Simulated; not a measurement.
**BH$_{3}$OF$_{2}$: nudged elastic band**

- system: BH$_{3}$OF$_{2}$
- method: RKS PBE0-D4/cc-pVDZ

One setting was made poor on purpose. It belongs to a series of runs on one base structure; here: band between the two ends. Figures and captions count atoms from 1; the log counts them from 0 in places.

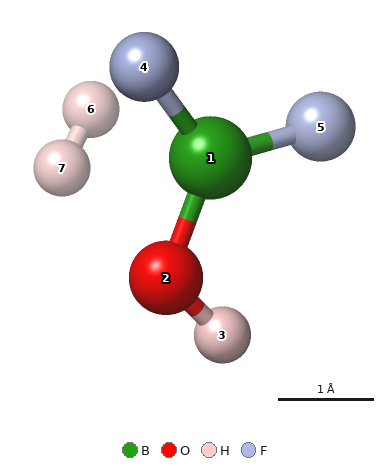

*The starting structure (ball-and-stick view, seen at a tilt; atoms are numbered from 1 in the order of the input).*

**Summary**

| quantity | value |
| --- | --- |
| outcome | converged |
| highest image above the start | 1.784 eV |
| highest image above the end | 1.114 eV |
| hardware | 1 thread of Arm Neoverse V2, 24 GiB of memory available, shared host |
| wall time | 2.3 min |
| peak memory | 0.13 GiB |

**Remarks**

A deliberately poor setting: loose force. Whether the highest image is a saddle point, and of what order, was not checked.

**Input file**
```yaml
crystal:
  periodic: [false, false, false]
  atoms:
    - { symbol: B, position_ang: [-0.045307, -0.439117, 0.153112] }
    - { symbol: O, position_ang: [-0.026709, -0.672013, 1.479577] }
    - { symbol: H, position_ang: [-0.913369, -0.643783, 1.857774] }
    - { symbol: F, position_ang: [1.094016, -0.440587, -0.52737] }
    - { symbol: F, position_ang: [-1.180472, -0.212711, -0.515693] }
    - { symbol: H, position_ang: [0.035162, 2.534089, 0.626426] }
    - { symbol: H, position_ang: [0.248379, 2.154922, 1.251775] }
basis:
  gaussian: { orbitals: cc-pVDZ }
hamiltonian:
  xc: pbe0
  dispersion: d4
neb:
  order_check: false
  images: 7
  f_tol: 0.5
  max_iterations: 60
  final_atoms:
    - { symbol: B, position_ang: [0.12674605, 0.5511338, -0.05210045] }
    - { symbol: O, position_ang: [-0.2255339, 0.40341661, 1.68079485] }
    - { symbol: H, position_ang: [0.10740938, -0.48527576, 1.88783927] }
    - { symbol: F, position_ang: [0.80992799, -0.6254369, -0.22921331] }
    - { symbol: F, position_ang: [-1.1582729, 0.53099162, -0.53285127] }
    - { symbol: H, position_ang: [0.7445642, 1.58466675, -0.12495487] }
    - { symbol: H, position_ang: [-1.19314082, 0.32130388, 1.69608678] }
  initial_path:
    images:
      - { positions_ang: [[-0.045307, -0.439117, 0.153112], [-0.026709, -0.672013, 1.479577], [-0.913369, -0.643783, 1.857774], [1.094016, -0.440587, -0.52737], [-1.180472, -0.212711, -0.515693], [0.035162, 2.534089, 0.626426], [0.248379, 2.154922, 1.251775]] }
      - { positions_ang: [[-0.03405604, -0.33092543, 0.1156678], [-0.01904175, -0.50076807, 1.55048876], [-0.91094746, -0.54984351, 1.91973758], [1.10580877, -0.33279874, -0.56038695], [-1.17160171, -0.16397215, -0.55022185], [0.04198531, 2.25340535, 0.58418235], [0.19955288, 1.90570255, 1.26613331]] }
      - { positions_ang: [[-0.02280509, -0.22273387, 0.07822361], [-0.0113745, -0.32952315, 1.62140052], [-0.90852593, -0.45590403, 1.98170116], [1.11760155, -0.22501048, -0.5934039], [-1.16273141, -0.1152333, -0.5847507], [0.04880863, 1.97272171, 0.5419387], [0.15072676, 1.65648311, 1.28049161]] }
      - { positions_ang: [[-0.01155413, -0.1145423, 0.04077941], [-0.00370725, -0.15827822, 1.69231227], [-0.90610439, -0.36196454, 2.04366474], [1.12939432, -0.11722222, -0.62642085], [-1.15386112, -0.06649444, -0.61927955], [0.05563194, 1.69203806, 0.49969506], [0.10190063, 1.40726366, 1.29484992]] }
      - { positions_ang: [[-0.00030318, -0.00635073, 0.00333521], [0.00396, 0.01296671, 1.76322403], [-0.90368286, -0.26802506, 2.10562832], [1.1411871, -0.00943396, -0.6594378], [-1.14499083, -0.01775559, -0.65380839], [0.06245525, 1.41135442, 0.45745141], [0.05307451, 1.15804421, 1.30920822]] }
      - { positions_ang: [[0.03145913, 0.1330204, -0.0105237], [-0.05341348, 0.11057918, 1.74261674], [-0.6509098, -0.32233773, 2.05118106], [1.05837232, -0.16343469, -0.55188168], [-1.14831135, 0.11943121, -0.62356911], [0.23298249, 1.4546825, 0.31184984], [-0.25847932, 0.94885913, 1.40592786]] }
      - { positions_ang: [[0.06322144, 0.27239153, -0.02438262], [-0.11078695, 0.20819166, 1.72200944], [-0.39813674, -0.37665041, 1.9967338], [0.97555754, -0.31743543, -0.44432556], [-1.15163186, 0.25661801, -0.59332983], [0.40350973, 1.49801058, 0.16624827], [-0.57003315, 0.73967405, 1.5026475]] }
      - { positions_ang: [[0.09498374, 0.41176267, -0.03824153], [-0.16816043, 0.30580414, 1.70140215], [-0.14536368, -0.43096308, 1.94228654], [0.89274277, -0.47143617, -0.33676944], [-1.15495238, 0.39380482, -0.56309055], [0.57403696, 1.54133867, 0.0206467], [-0.88158699, 0.53048896, 1.59936714]] }
      - { positions_ang: [[0.12674605, 0.5511338, -0.05210045], [-0.2255339, 0.40341661, 1.68079485], [0.10740938, -0.48527576, 1.88783927], [0.80992799, -0.6254369, -0.22921331], [-1.1582729, 0.53099162, -0.53285127], [0.7445642, 1.58466675, -0.12495487], [-1.19314082, 0.32130388, 1.69608678]] }
```

Run as:
```bash
dft run input.yaml --threads 1 --pin off --max-ram 2048MiB --backend cpu --events-out ev --progress --plain --runs-dir out
```

**The program's output**
```
Engine: dft, aarch64-unknown-linux-gnu
Functional definition: PBE0
  parameter a = 0.25
  parameter kappa = 0.804
  parameter beta = 0.06672455060314922
  exchange = (1 - a)*pbe_x(kappa = kappa, mu = beta*pi^2/3) + a*exact_x
  correlation = pbe_c(beta = beta)
718 factors; integrals over basis functions are off by at most 3.7e-4 eV
mean field evaluation 1: about -8197.9066 eV, gradient 5.0e1 eV
mean field evaluation 2: about -8194.6932 eV, gradient 6.6e1 eV
mean field evaluation 4: about -8201.7701 eV, gradient 2.0e0 eV
mean field evaluation 8: about -8201.8313 eV, gradient 5.6e-2 eV
mean field -8201.83134440 eV, -301.4117425058 hartree, gradient 1.5e-5 eV, S^2 0.000000; 0 other end points of the search recorded, 0 dependent functions left out
the calculation of the forces begins
reference -8201.83136570 eV, -301.4117432886 hartree; 17, 17 occupied and 54, 54 virtual orbitals, 718 factors
719 factors; integrals over basis functions are off by at most 1.3e-3 eV
mean field evaluation 16: about -8197.8754 eV, gradient 4.6e1 eV
mean field -8201.16377831 eV, -301.3872099043 hartree, gradient 1.1e-5 eV, S^2 0.000000; 0 other end points of the search recorded, 0 dependent functions left out
[... from here on the field's lines of each further geometry are left out, up to the last ...]
NEB iter   1: max|band force component| = 3.129e1 eV/Å  barrier→ = 8.5996 eV  barrier← = 7.9302 eV  Δτ_max = 0.1970 Å  (221 SCF iters)
NEB iter   2: max|band force component| = 3.243e0 eV/Å  barrier→ = 2.0317 eV  barrier← = 1.3624 eV  Δτ_max = 0.2000 Å  (227 SCF iters)
NEB iter   3: max|band force component| = 3.886e0 eV/Å  barrier→ = 1.9194 eV  barrier← = 1.2501 eV  Δτ_max = 0.1020 Å  (205 SCF iters)
NEB iter   4: max|band force component| = 1.482e0 eV/Å  barrier→ = 1.8493 eV  barrier← = 1.1800 eV  Δτ_max = 0.1742 Å  (194 SCF iters)
NEB iter   5: max|band force component| = 1.451e0 eV/Å  barrier→ = 1.4952 eV  barrier← = 0.8258 eV  Δτ_max = 0.0820 Å  (205 SCF iters)
NEB iter   6: max|band force component| = 1.887e0 eV/Å  barrier→ = 1.5013 eV  barrier← = 0.8320 eV  Δτ_max = 0.0412 Å  (199 SCF iters)
NEB iter   7: max|band force component| = 8.238e-1 eV/Å  barrier→ = 1.5090 eV  barrier← = 0.8396 eV  Δτ_max = 0.0760 Å  (202 SCF iters)
NEB iter   8: max|band force component| = 7.255e-1 eV/Å  barrier→ = 1.5758 eV  barrier← = 0.9065 eV  Δτ_max = 0.0820 Å  (198 SCF iters)
NEB iter   9: max|band force component| = 1.081e0 eV/Å  barrier→ = 1.6228 eV  barrier← = 0.9535 eV  CI = image 3  Δτ_max = 0.0832 Å  (189 SCF iters)
NEB iter  10: max|band force component| = 8.792e-1 eV/Å  barrier→ = 1.7402 eV  barrier← = 1.0709 eV  CI = image 3  Δτ_max = 0.0662 Å  (180 SCF iters)
the calculation of the forces begins
reference -8201.14000519 eV, -301.3863362584 hartree; 17, 17 occupied and 54, 54 virtual orbitals, 719 factors
718 factors; integrals over basis functions are off by at most 1.3e-3 eV
mean field -8200.04771942 eV, -301.3461954965 hartree, gradient 2.0e-5 eV, S^2 0.000000; 1 other end points of the search recorded, 0 dependent functions left out
the calculation of the forces begins
reference -8200.04773898 eV, -301.3461962156 hartree; 17, 17 occupied and 54, 54 virtual orbitals, 718 factors
NEB iter  11: max|band force component| = 2.743e-1 eV/Å  barrier→ = 1.7836 eV  barrier← = 1.1143 eV  CI = image 3  Δτ_max = 0.0000 Å  (369 SCF iters)
```

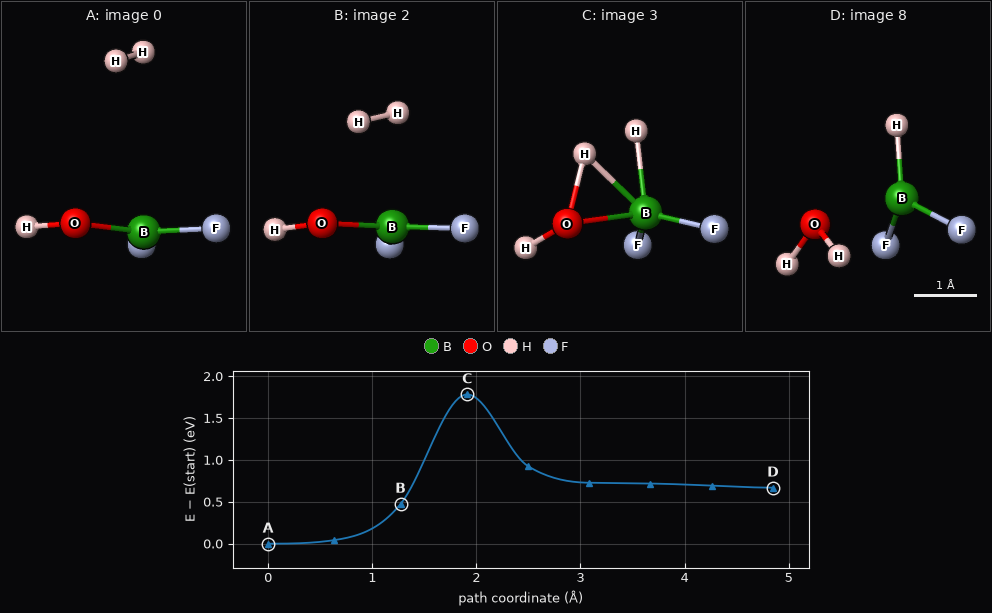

*Images of the last band (counted from 0; ball-and-stick, seen at a tilt) above the energy along the path; the line is a cubic interpolation that uses the forces.*

The highest image is number 3, 1.784 eV above the start and 1.114 eV above the end (the climbing image); the end lies 0.669 eV above the start. The path is 4.85 Å long. The band converged in 11 iterations.

```
Total energy: -8200.10939091 eV, -301.3484618821 hartree
Atom 0 at     0.021445     0.240853     0.133001 Å, force    -0.119114    -0.245841    -0.252630 eV/Å
Atom 1 at     0.026079    -0.099874     1.637865 Å, force    -0.033876     0.256298    -0.047901 eV/Å
Atom 2 at    -0.872839    -0.366631     1.886006 Å, force    -0.013550    -0.033654    -0.000265 eV/Å
Atom 3 at     1.136616    -0.162226    -0.503542 Å, force     0.034900     0.034859     0.082395 eV/Å
Atom 4 at    -1.175624    -0.019713    -0.452821 Å, force    -0.040353    -0.099981     0.051313 eV/Å
Atom 5 at     0.073043     1.580508     0.337278 Å, force     0.089129     0.274850     0.188412 eV/Å
Atom 6 at     0.002981     1.107884     1.287813 Å, force     0.082863    -0.186530    -0.021325 eV/Å
Dipole moment:    -0.296682     0.202536     0.514529 e Å
this run last wrote the band of iteration 11 to [file]
```

**The last band as extended XYZ (Å, eV, eV/Å)**
```
7
Properties=species:S:1:pos:R:3:forces:R:3 image=0 energy=-8201.89301
B    -0.0453   -0.4391    0.1531   -0.0039   0.0014   0.0195
O    -0.0267   -0.6720    1.4796    0.0063  -0.0036  -0.0088
H    -0.9134   -0.6438    1.8578    0.0020   0.0041  -0.0084
F     1.0940   -0.4406   -0.5274   -0.0017  -0.0057  -0.0004
F    -1.1805   -0.2127   -0.5157    0.0011   0.0024  -0.0027
H     0.0352    2.5341    0.6264   -0.0025  -0.0003   0.0022
H     0.2484    2.1549    1.2518   -0.0013   0.0017  -0.0013
7
Properties=species:S:1:pos:R:3:forces:R:3 image=1 energy=-8201.85010
B    -0.0352   -0.2743    0.1999   -0.0103  -0.1285   0.0302
O    -0.0136   -0.5924    1.5117   -0.0021  -0.0273  -0.0612
H    -0.9007   -0.5788    1.8895   -0.0060  -0.0422  -0.0031
F     1.1027   -0.2217   -0.4817   -0.0030  -0.0251   0.0123
F    -1.1761   -0.0524   -0.4613    0.0009  -0.0026   0.0059
H     0.1026    2.1487    0.4837   -0.0035   0.1074   0.0076
H     0.1319    1.8516    1.1838    0.0239   0.1182   0.0084
7
Properties=species:S:1:pos:R:3:forces:R:3 image=2 energy=-8201.41673
B    -0.0082   -0.0727    0.2136   -0.1334  -0.9225   0.3158
O     0.0140   -0.3820    1.5515    0.0243  -0.6591  -0.2424
H    -0.8843   -0.4185    1.8997   -0.0355  -0.0905   0.0309
F     1.1199   -0.1212   -0.4909   -0.0183   0.1365   0.1194
F    -1.1661    0.0094   -0.4575    0.0218   0.0841  -0.0023
H     0.0819    1.8019    0.4554    0.0091   0.5469   0.2307
H     0.0545    1.4639    1.1539    0.1319   0.9047  -0.4522
7
Properties=species:S:1:pos:R:3:forces:R:3 image=3 energy=-8200.10937
B     0.0214    0.2409    0.1330   -0.1191  -0.2458  -0.2526
O     0.0261   -0.0999    1.6379   -0.0339   0.2563  -0.0479
H    -0.8728   -0.3666    1.8860   -0.0135  -0.0337  -0.0003
F     1.1366   -0.1622   -0.5035    0.0349   0.0349   0.0824
F    -1.1756   -0.0197   -0.4528   -0.0404  -0.1000   0.0513
H     0.0730    1.5805    0.3373    0.0891   0.2748   0.1884
H     0.0030    1.1079    1.2878    0.0829  -0.1865  -0.0213
7
Properties=species:S:1:pos:R:3:forces:R:3 image=4 energy=-8200.96596
B     0.0428    0.3704   -0.0388   -0.0094  -0.0006  -0.5054
O     0.0124    0.0232    1.6667    0.0861   0.0950  -0.0918
H    -0.8716   -0.3254    1.8656   -0.0246   0.0409  -0.0420
F     1.1414   -0.2561   -0.5116    0.0182  -0.1397  -0.0005
F    -1.1660   -0.1088   -0.4627   -0.0030  -0.1200   0.0563
H     0.1102    1.5833    0.0885    0.0553   0.1726  -0.1775
H    -0.0575    0.9942    1.7178   -0.1226  -0.0482   0.7610
7
Properties=species:S:1:pos:R:3:forces:R:3 image=5 energy=-8201.16489
B     0.0766    0.4233   -0.0999    0.0126  -0.0402  -0.1148
O    -0.0013    0.1468    1.6580    0.0024   0.0488  -0.0225
H    -0.7477   -0.4655    1.7674    0.0132   0.0071  -0.0130
F     1.0854   -0.4064   -0.4696   -0.0507   0.0287   0.0613
F    -1.1778   -0.0201   -0.4463    0.0262   0.0109   0.0432
H     0.2721    1.6213   -0.1373   -0.0008  -0.0187   0.0518
H    -0.2956    0.9814    2.0533   -0.0028  -0.0366  -0.0060
7
Properties=species:S:1:pos:R:3:forces:R:3 image=6 energy=-8201.17435
B     0.1229    0.4609   -0.0919    0.0080   0.0111   0.0203
O    -0.0583    0.2567    1.6687   -0.0025   0.0063  -0.0073
H    -0.4853   -0.6083    1.7810    0.0144  -0.0060   0.0033
F     1.0428   -0.5061   -0.3477   -0.0016  -0.0079  -0.0008
F    -1.1484    0.1514   -0.5007   -0.0129   0.0044  -0.0066
H     0.4585    1.6237   -0.1412    0.0038  -0.0046  -0.0047
H    -0.7206    0.9026    1.9575   -0.0093  -0.0034  -0.0042
7
Properties=species:S:1:pos:R:3:forces:R:3 image=7 energy=-8201.19982
B     0.1377    0.5143   -0.0714    0.0037   0.0078   0.0032
O    -0.1371    0.3416    1.6798   -0.0092   0.0083  -0.0068
H    -0.1696   -0.6207    1.8089    0.0371   0.0020   0.0070
F     0.9578   -0.5613   -0.2588   -0.0106  -0.0147   0.0079
F    -1.1411    0.3324   -0.5309   -0.0112   0.0160   0.0038
H     0.6066    1.6252   -0.1420    0.0147  -0.0009  -0.0037
H    -1.0426    0.6492    1.8400   -0.0245  -0.0184  -0.0114
7
Properties=species:S:1:pos:R:3:forces:R:3 image=8 energy=-8201.22366
B     0.1267    0.5511   -0.0521    0.0008  -0.0007  -0.0090
O    -0.2255    0.4034    1.6808    0.0002   0.0024   0.0061
H     0.1074   -0.4853    1.8878    0.0026  -0.0015   0.0051
F     0.8099   -0.6254   -0.2292    0.0009  -0.0006  -0.0019
F    -1.1583    0.5310   -0.5329   -0.0013   0.0025  -0.0026
H     0.7446    1.5847   -0.1250    0.0015   0.0003   0.0004
H    -1.1931    0.3213    1.6961   -0.0047  -0.0024   0.0019
```
